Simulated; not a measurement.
# SiH2F2: molecular dynamics (part 1 of 3)

- system: SiH2F2
- method: RKS B3LYP-D4/def2-SVP

It belongs to a series of runs on one base structure; here: dynamics from the highest image of the converged band. Figures and captions count atoms from 1; the log counts them from 0 in places.

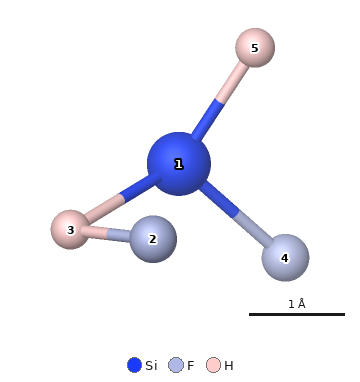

*The starting structure (ball-and-stick view, seen at a tilt; atoms are numbered from 1 in the order of the input).*

Bond lengths as drawn: F–H 1.16 Å, F–Si 1.63 Å and H–Si 1.51 to 1.67 Å.

Input:
```yaml
crystal:
  periodic: [false, false, false]
  atoms:
    - { symbol: Si, position_ang: [0.19874, -0.053716, -0.393829] }
    - { symbol: F, position_ang: [0.920798, 0.020237, 1.423702] }
    - { symbol: H, position_ang: [1.611862, 0.049641, 0.491557] }
    - { symbol: F, position_ang: [-0.75457, 1.267166, -0.432951] }
    - { symbol: H, position_ang: [-0.79493, -1.177326, -0.252079] }
basis:
  gaussian: { orbitals: def2-SVP }
hamiltonian:
  xc: b3lyp
  dispersion: d4
md:
  timestep: 0.5
  n_steps: 200
  ensemble: nve
  temperature: 100.0
  initial_velocities: maxwell_boltzmann
  seed: 10782
```

Hardware: 1 thread of Arm Neoverse V2, 24 GiB of memory available, shared host.

Run as:
```bash
dft run input.yaml --threads 1 --pin off --max-ram 2048MiB --backend cpu --events-out ev --progress --plain --runs-dir out
```

Output:
```
Engine: dft, aarch64-unknown-linux-gnu
Functional definition: B3LYP
  parameter a0 = 0.2
  parameter ax = 0.72
  parameter ac = 0.81
  exchange = (1 - a0 - ax)*slater_x + ax*b88_x + a0*exact_x
  correlation = (1 - ac)*vwn_rpa_c + ac*lyp_c
561 factors; integrals over basis functions are off by at most 4.4e-4 eV
mean field evaluation 1: about -13334.4183 eV, gradient 4.0e1 eV
mean field evaluation 2: about -13327.5555 eV, gradient 7.7e1 eV
mean field evaluation 4: about -13336.9048 eV, gradient 4.1e0 eV
mean field evaluation 8: about -13336.9387 eV, gradient 1.7e-2 eV
mean field -13336.93866917 eV, -490.1234559903 hartree, gradient 2.3e-5 eV, S^2 0.000000; 0 other end points of the search recorded, 0 dependent functions left out
the calculation of the forces begins
reference -13336.93885127 eV, -490.1234626824 hartree; 17, 17 occupied and 39, 39 virtual orbitals, 561 factors
md step     0: t =     0.00 fs  T =   100.0 K  F+E_penalty+E_count = -13337.03312981 eV  E_kin = 0.038778 eV  conserved = -13336.99435181 eV  (23 SCF iters)
these checks for a lower state are left out or cut short: starts, cluster_reference, orbital_swaps, neighbouring_geometries, increment
561 factors; integrals over basis functions are off by at most 4.4e-4 eV
mean field evaluation 16: about -13336.9333 eV, gradient 1.1e-3 eV
mean field -13336.93821185 eV, -490.1234391841 hartree, gradient 5.6e-5 eV, S^2 0.000000; 0 other end points of the search recorded, 0 dependent functions left out
the calculation of the forces begins
reference -13336.93839388 eV, -490.1234458737 hartree; 17, 17 occupied and 39, 39 virtual orbitals, 561 factors
md step     1: t =     0.50 fs  T =    98.9 K  F+E_penalty+E_count = -13337.03270603 eV  E_kin = 0.038361 eV  conserved = -13336.99434483 eV  (25 SCF iters)
[... from here on the SCF iterations and repeated set-up lines of each step are left out, up to the last step ...]
md step     2: t =     1.00 fs  T =    96.1 K  F+E_penalty+E_count = -13337.03158423 eV  E_kin = 0.037253 eV  conserved = -13336.99433119 eV  (25 SCF iters)
md step     3: t =     1.50 fs  T =    91.9 K  F+E_penalty+E_count = -13337.02996818 eV  E_kin = 0.035655 eV  conserved = -13336.99431283 eV  (25 SCF iters)
md step     4: t =     2.00 fs  T =    87.3 K  F+E_penalty+E_count = -13337.02813575 eV  E_kin = 0.033844 eV  conserved = -13336.99429194 eV  (24 SCF iters)
md step     5: t =     2.50 fs  T =    82.9 K  F+E_penalty+E_count = -13337.02641089 eV  E_kin = 0.032141 eV  conserved = -13336.99427002 eV  (25 SCF iters)
md step     6: t =     3.00 fs  T =    79.7 K  F+E_penalty+E_count = -13337.02513695 eV  E_kin = 0.030888 eV  conserved = -13336.99424858 eV  (25 SCF iters)
md step     7: t =     3.50 fs  T =    78.5 K  F+E_penalty+E_count = -13337.02465198 eV  E_kin = 0.030423 eV  conserved = -13336.99422876 eV  (25 SCF iters)
md step     8: t =     4.00 fs  T =    80.1 K  F+E_penalty+E_count = -13337.02527031 eV  E_kin = 0.031059 eV  conserved = -13336.99421119 eV  (25 SCF iters)
md step     9: t =     4.50 fs  T =    85.3 K  F+E_penalty+E_count = -13337.02727236 eV  E_kin = 0.033076 eV  conserved = -13336.99419590 eV  (25 SCF iters)
md step    10: t =     5.00 fs  T =    94.7 K  F+E_penalty+E_count = -13337.03090396 eV  E_kin = 0.036722 eV  conserved = -13336.99418231 eV  (25 SCF iters)
md step    11: t =     5.50 fs  T =   108.9 K  F+E_penalty+E_count = -13337.03638597 eV  E_kin = 0.042217 eV  conserved = -13336.99416917 eV  (25 SCF iters)
md step    12: t =     6.00 fs  T =   128.4 K  F+E_penalty+E_count = -13337.04393440 eV  E_kin = 0.049780 eV  conserved = -13336.99415469 eV  (25 SCF iters)
md step    13: t =     6.50 fs  T =   153.8 K  F+E_penalty+E_count = -13337.05379042 eV  E_kin = 0.059654 eV  conserved = -13336.99413650 eV  (25 SCF iters)
md step    14: t =     7.00 fs  T =   186.1 K  F+E_penalty+E_count = -13337.06625854 eV  E_kin = 0.072147 eV  conserved = -13336.99411136 eV  (25 SCF iters)
md step    15: t =     7.50 fs  T =   226.1 K  F+E_penalty+E_count = -13337.08175420 eV  E_kin = 0.087677 eV  conserved = -13336.99407743 eV  (25 SCF iters)
md step    16: t =     8.00 fs  T =   275.5 K  F+E_penalty+E_count = -13337.10084962 eV  E_kin = 0.106818 eV  conserved = -13336.99403134 eV  (25 SCF iters)
md step    17: t =     8.50 fs  T =   336.2 K  F+E_penalty+E_count = -13337.12432459 eV  E_kin = 0.130354 eV  conserved = -13336.99397066 eV  (25 SCF iters)
md step    18: t =     9.00 fs  T =   410.8 K  F+E_penalty+E_count = -13337.15320927 eV  E_kin = 0.159316 eV  conserved = -13336.99389370 eV  (24 SCF iters)
md step    19: t =     9.50 fs  T =   502.9 K  F+E_penalty+E_count = -13337.18881667 eV  E_kin = 0.195017 eV  conserved = -13336.99379981 eV  (25 SCF iters)
md step    20: t =    10.00 fs  T =   616.5 K  F+E_penalty+E_count = -13337.23275902 eV  E_kin = 0.239069 eV  conserved = -13336.99369026 eV  (25 SCF iters, 3 dispersion substeps)
md step    21: t =    10.50 fs  T =   756.5 K  F+E_penalty+E_count = -13337.28693988 eV  E_kin = 0.293373 eV  conserved = -13336.99356733 eV  (25 SCF iters, 3 dispersion substeps)
md step    22: t =    11.00 fs  T =   928.6 K  F+E_penalty+E_count = -13337.35351627 eV  E_kin = 0.360081 eV  conserved = -13336.99343569 eV  (25 SCF iters, 3 dispersion substeps)
md step    23: t =    11.50 fs  T =  1138.6 K  F+E_penalty+E_count = -13337.43482287 eV  E_kin = 0.441520 eV  conserved = -13336.99330327 eV  (26 SCF iters, 3 dispersion substeps)
md step    24: t =    12.00 fs  T =  1392.7 K  F+E_penalty+E_count = -13337.53324646 eV  E_kin = 0.540061 eV  conserved = -13336.99318516 eV  (25 SCF iters, 3 dispersion substeps)
md step    25: t =    12.50 fs  T =  1696.6 K  F+E_penalty+E_count = -13337.65101415 eV  E_kin = 0.657912 eV  conserved = -13336.99310221 eV  (25 SCF iters, 3 dispersion substeps)
md step    26: t =    13.00 fs  T =  2054.8 K  F+E_penalty+E_count = -13337.78988065 eV  E_kin = 0.796796 eV  conserved = -13336.99308469 eV  (25 SCF iters, 3 dispersion substeps)
md step    27: t =    13.50 fs  T =  2469.2 K  F+E_penalty+E_count = -13337.95069041 eV  E_kin = 0.957518 eV  conserved = -13336.99317269 eV  (25 SCF iters, 3 dispersion substeps)
md step    28: t =    14.00 fs  T =  2938.3 K  F+E_penalty+E_count = -13338.13283542 eV  E_kin = 1.139430 eV  conserved = -13336.99340568 eV  (25 SCF iters, 3 dispersion substeps)
md step    29: t =    14.50 fs  T =  3455.4 K  F+E_penalty+E_count = -13338.33373030 eV  E_kin = 1.339916 eV  conserved = -13336.99381416 eV  (24 SCF iters, 3 dispersion substeps)
md step    30: t =    15.00 fs  T =  4007.5 K  F+E_penalty+E_count = -13338.54844624 eV  E_kin = 1.554046 eV  conserved = -13336.99440042 eV  (24 SCF iters, 3 dispersion substeps)
md step    31: t =    15.50 fs  T =  4576.3 K  F+E_penalty+E_count = -13338.76973687 eV  E_kin = 1.774615 eV  conserved = -13336.99512237 eV  (24 SCF iters, 3 dispersion substeps)
md step    32: t =    16.00 fs  T =  5138.8 K  F+E_penalty+E_count = -13338.98862688 eV  E_kin = 1.992723 eV  conserved = -13336.99590375 eV  (24 SCF iters, 3 dispersion substeps)
md step    33: t =    16.50 fs  T =  5670.3 K  F+E_penalty+E_count = -13339.19546940 eV  E_kin = 2.198827 eV  conserved = -13336.99664205 eV  (23 SCF iters, 3 dispersion substeps)
md step    34: t =    17.00 fs  T =  6148.0 K  F+E_penalty+E_count = -13339.38129751 eV  E_kin = 2.384057 eV  conserved = -13336.99724044 eV  (24 SCF iters, 3 dispersion substeps)
md step    35: t =    17.50 fs  T =  6553.8 K  F+E_penalty+E_count = -13339.53905570 eV  E_kin = 2.541414 eV  conserved = -13336.99764217 eV  (24 SCF iters, 3 dispersion substeps)
md step    36: t =    18.00 fs  T =  6876.3 K  F+E_penalty+E_count = -13339.66432289 eV  E_kin = 2.666492 eV  conserved = -13336.99783051 eV  (24 SCF iters, 3 dispersion substeps)
md step    37: t =    18.50 fs  T =  7111.3 K  F+E_penalty+E_count = -13339.75546436 eV  E_kin = 2.757634 eV  conserved = -13336.99783016 eV  (24 SCF iters, 3 dispersion substeps)
md step    38: t =    19.00 fs  T =  7260.8 K  F+E_penalty+E_count = -13339.81329026 eV  E_kin = 2.815604 eV  conserved = -13336.99768612 eV  (23 SCF iters, 3 dispersion substeps)
md step    39: t =    19.50 fs  T =  7331.5 K  F+E_penalty+E_count = -13339.84047717 eV  E_kin = 2.843025 eV  conserved = -13336.99745249 eV  (23 SCF iters, 3 dispersion substeps)
md step    40: t =    20.00 fs  T =  7333.3 K  F+E_penalty+E_count = -13339.84089203 eV  E_kin = 2.843711 eV  conserved = -13336.99718138 eV  (27 SCF iters, 3 dispersion substeps)
md step    41: t =    20.50 fs  T =  7277.2 K  F+E_penalty+E_count = -13339.81885143 eV  E_kin = 2.821934 eV  conserved = -13336.99691753 eV  (27 SCF iters, 3 dispersion substeps)
md step    42: t =    21.00 fs  T =  7173.2 K  F+E_penalty+E_count = -13339.77832044 eV  E_kin = 2.781636 eV  conserved = -13336.99668438 eV  (27 SCF iters, 3 dispersion substeps)
md step    43: t =    21.50 fs  T =  7029.5 K  F+E_penalty+E_count = -13339.72238849 eV  E_kin = 2.725906 eV  conserved = -13336.99648202 eV  (26 SCF iters, 3 dispersion substeps)
md step    44: t =    22.00 fs  T =  6852.4 K  F+E_penalty+E_count = -13339.65353581 eV  E_kin = 2.657228 eV  conserved = -13336.99630739 eV  (27 SCF iters, 3 dispersion substeps)
md step    45: t =    22.50 fs  T =  6647.9 K  F+E_penalty+E_count = -13339.57410262 eV  E_kin = 2.577933 eV  conserved = -13336.99616974 eV  (27 SCF iters, 3 dispersion substeps)
md step    46: t =    23.00 fs  T =  6421.4 K  F+E_penalty+E_count = -13339.48615173 eV  E_kin = 2.490079 eV  conserved = -13336.99607306 eV  (27 SCF iters, 3 dispersion substeps)
md step    47: t =    23.50 fs  T =  6176.7 K  F+E_penalty+E_count = -13339.39122712 eV  E_kin = 2.395219 eV  conserved = -13336.99600858 eV  (27 SCF iters, 3 dispersion substeps)
md step    48: t =    24.00 fs  T =  5916.9 K  F+E_penalty+E_count = -13339.29040533 eV  E_kin = 2.294440 eV  conserved = -13336.99596549 eV  (27 SCF iters, 3 dispersion substeps)
md step    49: t =    24.50 fs  T =  5643.8 K  F+E_penalty+E_count = -13339.18449768 eV  E_kin = 2.188571 eV  conserved = -13336.99592644 eV  (27 SCF iters, 3 dispersion substeps)
md step    50: t =    25.00 fs  T =  5359.8 K  F+E_penalty+E_count = -13339.07430757 eV  E_kin = 2.078430 eV  conserved = -13336.99587717 eV  (26 SCF iters, 3 dispersion substeps)
md step    51: t =    25.50 fs  T =  5067.5 K  F+E_penalty+E_count = -13338.96086168 eV  E_kin = 1.965057 eV  conserved = -13336.99580452 eV  (24 SCF iters, 3 dispersion substeps)
md step    52: t =    26.00 fs  T =  4770.5 K  F+E_penalty+E_count = -13338.84560923 eV  E_kin = 1.849912 eV  conserved = -13336.99569713 eV  (24 SCF iters, 3 dispersion substeps)
md step    53: t =    26.50 fs  T =  4474.2 K  F+E_penalty+E_count = -13338.73057179 eV  E_kin = 1.735023 eV  conserved = -13336.99554876 eV  (24 SCF iters, 3 dispersion substeps)
md step    54: t =    27.00 fs  T =  4185.5 K  F+E_penalty+E_count = -13338.61840189 eV  E_kin = 1.623042 eV  conserved = -13336.99535979 eV  (23 SCF iters, 3 dispersion substeps)
md step    55: t =    27.50 fs  T =  3912.5 K  F+E_penalty+E_count = -13338.51232026 eV  E_kin = 1.517181 eV  conserved = -13336.99513929 eV  (24 SCF iters, 3 dispersion substeps)
md step    56: t =    28.00 fs  T =  3664.7 K  F+E_penalty+E_count = -13338.41600056 eV  E_kin = 1.421099 eV  conserved = -13336.99490137 eV  (22 SCF iters, 3 dispersion substeps)
md step    57: t =    28.50 fs  T =  3453.0 K  F+E_penalty+E_count = -13338.33367129 eV  E_kin = 1.339003 eV  conserved = -13336.99466800 eV  (23 SCF iters, 3 dispersion substeps)
md step    58: t =    29.00 fs  T =  3289.2 K  F+E_penalty+E_count = -13338.27001628 eV  E_kin = 1.275504 eV  conserved = -13336.99451275 eV  (24 SCF iters, 3 dispersion substeps)
md step    59: t =    29.50 fs  T =  3181.9 K  F+E_penalty+E_count = -13338.22840579 eV  E_kin = 1.233875 eV  conserved = -13336.99453051 eV  (24 SCF iters, 3 dispersion substeps)
md step    60: t =    30.00 fs  T =  3131.3 K  F+E_penalty+E_count = -13338.20902607 eV  E_kin = 1.214241 eV  conserved = -13336.99478479 eV  (23 SCF iters, 3 dispersion substeps)
md step    61: t =    30.50 fs  T =  3128.8 K  F+E_penalty+E_count = -13338.20859574 eV  E_kin = 1.213275 eV  conserved = -13336.99532045 eV  (24 SCF iters, 3 dispersion substeps)
md step    62: t =    31.00 fs  T =  3156.7 K  F+E_penalty+E_count = -13338.22026846 eV  E_kin = 1.224120 eV  conserved = -13336.99614858 eV  (23 SCF iters, 3 dispersion substeps)
md step    63: t =    31.50 fs  T =  3188.1 K  F+E_penalty+E_count = -13338.23346847 eV  E_kin = 1.236288 eV  conserved = -13336.99718070 eV  (23 SCF iters, 3 dispersion substeps)
md step    64: t =    32.00 fs  T =  3190.2 K  F+E_penalty+E_count = -13338.23523667 eV  E_kin = 1.237080 eV  conserved = -13336.99815660 eV  (23 SCF iters, 3 dispersion substeps)
md step    65: t =    32.50 fs  T =  3135.2 K  F+E_penalty+E_count = -13338.21439714 eV  E_kin = 1.215765 eV  conserved = -13336.99863254 eV  (24 SCF iters, 3 dispersion substeps)
md step    66: t =    33.00 fs  T =  3017.7 K  F+E_penalty+E_count = -13338.16830463 eV  E_kin = 1.170220 eV  conserved = -13336.99808498 eV  (23 SCF iters, 3 dispersion substeps)
md step    67: t =    33.50 fs  T =  2872.2 K  F+E_penalty+E_count = -13338.11005402 eV  E_kin = 1.113778 eV  conserved = -13336.99627560 eV  (23 SCF iters, 3 dispersion substeps)
md step    68: t =    34.00 fs  T =  2778.0 K  F+E_penalty+E_count = -13338.07095591 eV  E_kin = 1.077270 eV  conserved = -13336.99368573 eV  (23 SCF iters, 3 dispersion substeps)
md step    69: t =    34.50 fs  T =  2837.9 K  F+E_penalty+E_count = -13338.09211524 eV  E_kin = 1.100466 eV  conserved = -13336.99164948 eV  (22 SCF iters, 3 dispersion substeps)
md step    70: t =    35.00 fs  T =  3127.5 K  F+E_penalty+E_count = -13338.20437292 eV  E_kin = 1.212773 eV  conserved = -13336.99160004 eV  (23 SCF iters, 3 dispersion substeps)
md step    71: t =    35.50 fs  T =  3646.3 K  F+E_penalty+E_count = -13338.40780796 eV  E_kin = 1.413944 eV  conserved = -13336.99386379 eV  (23 SCF iters, 3 dispersion substeps)
md step    72: t =    36.00 fs  T =  4306.9 K  F+E_penalty+E_count = -13338.66744284 eV  E_kin = 1.670142 eV  conserved = -13336.99730129 eV  (23 SCF iters, 3 dispersion substeps)
md step    73: t =    36.50 fs  T =  4975.8 K  F+E_penalty+E_count = -13338.92977034 eV  E_kin = 1.929500 eV  conserved = -13337.00027058 eV  (27 SCF iters, 3 dispersion substeps)
md step    74: t =    37.00 fs  T =  5531.4 K  F+E_penalty+E_count = -13339.14675931 eV  E_kin = 2.144964 eV  conserved = -13337.00179488 eV  (23 SCF iters, 3 dispersion substeps)
md step    75: t =    37.50 fs  T =  5903.1 K  F+E_penalty+E_count = -13339.29096265 eV  E_kin = 2.289120 eV  conserved = -13337.00184274 eV  (23 SCF iters, 3 dispersion substeps)
md step    76: t =    38.00 fs  T =  6075.7 K  F+E_penalty+E_count = -13339.35695133 eV  E_kin = 2.356022 eV  conserved = -13337.00092978 eV  (24 SCF iters, 3 dispersion substeps)
md step    77: t =    38.50 fs  T =  6072.3 K  F+E_penalty+E_count = -13339.35435610 eV  E_kin = 2.354728 eV  conserved = -13336.99962769 eV  (24 SCF iters, 3 dispersion substeps)
md step    78: t =    39.00 fs  T =  5934.5 K  F+E_penalty+E_count = -13339.29958375 eV  E_kin = 2.301264 eV  conserved = -13336.99832012 eV  (24 SCF iters, 3 dispersion substeps)
md step    79: t =    39.50 fs  T =  5706.6 K  F+E_penalty+E_count = -13339.21011075 eV  E_kin = 2.212914 eV  conserved = -13336.99719635 eV  (23 SCF iters, 3 dispersion substeps)
md step    80: t =    40.00 fs  T =  5429.3 K  F+E_penalty+E_count = -13339.10169936 eV  E_kin = 2.105372 eV  conserved = -13336.99632783 eV  (24 SCF iters, 3 dispersion substeps)
md step    81: t =    40.50 fs  T =  5134.7 K  F+E_penalty+E_count = -13338.98685602 eV  E_kin = 1.991119 eV  conserved = -13336.99573664 eV  (27 SCF iters, 3 dispersion substeps)
md step    82: t =    41.00 fs  T =  4842.0 K  F+E_penalty+E_count = -13338.87297556 eV  E_kin = 1.877621 eV  conserved = -13336.99535462 eV  (24 SCF iters, 3 dispersion substeps)
md step    83: t =    41.50 fs  T =  4561.7 K  F+E_penalty+E_count = -13338.76401935 eV  E_kin = 1.768917 eV  conserved = -13336.99510262 eV  (24 SCF iters, 3 dispersion substeps)
md step    84: t =    42.00 fs  T =  4302.8 K  F+E_penalty+E_count = -13338.66352945 eV  E_kin = 1.668547 eV  conserved = -13336.99498283 eV  (26 SCF iters, 3 dispersion substeps)
md step    85: t =    42.50 fs  T =  4071.1 K  F+E_penalty+E_count = -13338.57364588 eV  E_kin = 1.578691 eV  conserved = -13336.99495441 eV  (26 SCF iters, 3 dispersion substeps)
md step    86: t =    43.00 fs  T =  3868.5 K  F+E_penalty+E_count = -13338.49509605 eV  E_kin = 1.500145 eV  conserved = -13336.99495091 eV  (26 SCF iters, 3 dispersion substeps)
md step    87: t =    43.50 fs  T =  3696.4 K  F+E_penalty+E_count = -13338.42829243 eV  E_kin = 1.433392 eV  conserved = -13336.99490087 eV  (24 SCF iters, 3 dispersion substeps)
md step    88: t =    44.00 fs  T =  3558.1 K  F+E_penalty+E_count = -13338.37449976 eV  E_kin = 1.379764 eV  conserved = -13336.99473613 eV  (27 SCF iters, 3 dispersion substeps)
md step    89: t =    44.50 fs  T =  3461.8 K  F+E_penalty+E_count = -13338.33682697 eV  E_kin = 1.342407 eV  conserved = -13336.99441984 eV  (27 SCF iters, 3 dispersion substeps)
```

The B3LYP-D4/def2-SVP dynamics run behind this (5 atoms in its input) took 3.2 min (wall time) on one thread of Arm Neoverse V2. The machine was shared, so the time is rough. The program was a development build.
